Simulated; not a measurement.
```xyz
4
charge 0, multiplicity 1
F     1.3429    0.1197    1.0468
B     0.0375    0.0061    1.0922
F    -0.7138    1.0805    1.1120
F    -0.5167   -1.1820    1.1178
```

Describe the molecule in this file.

The molecule is BF₃. This geometry has D3h symmetry. All atoms lie on one plane. Coordination: 1 B trigonal planar.

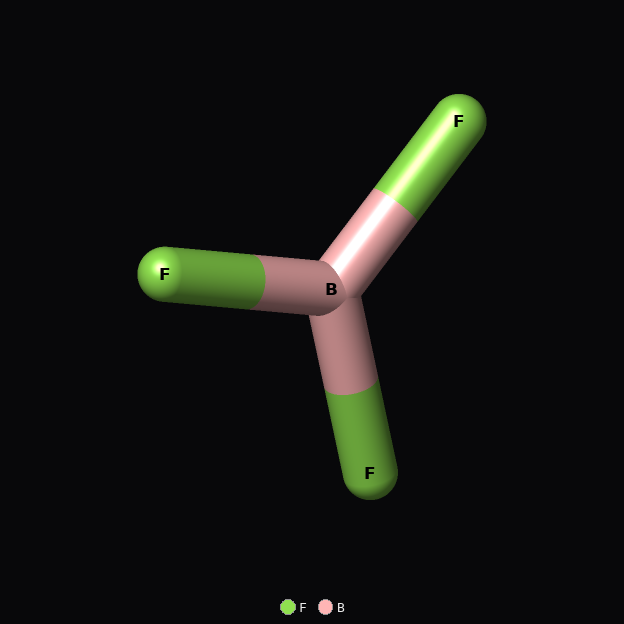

Source: calculation with the program.

Timing: a run of the B97M-V/def2-TZVPPD calculation behind this (4 atoms in its input) took 0.8 s of wall time on 4 threads of AMD EPYC 9R45. The host was shared, and the program was a development build.
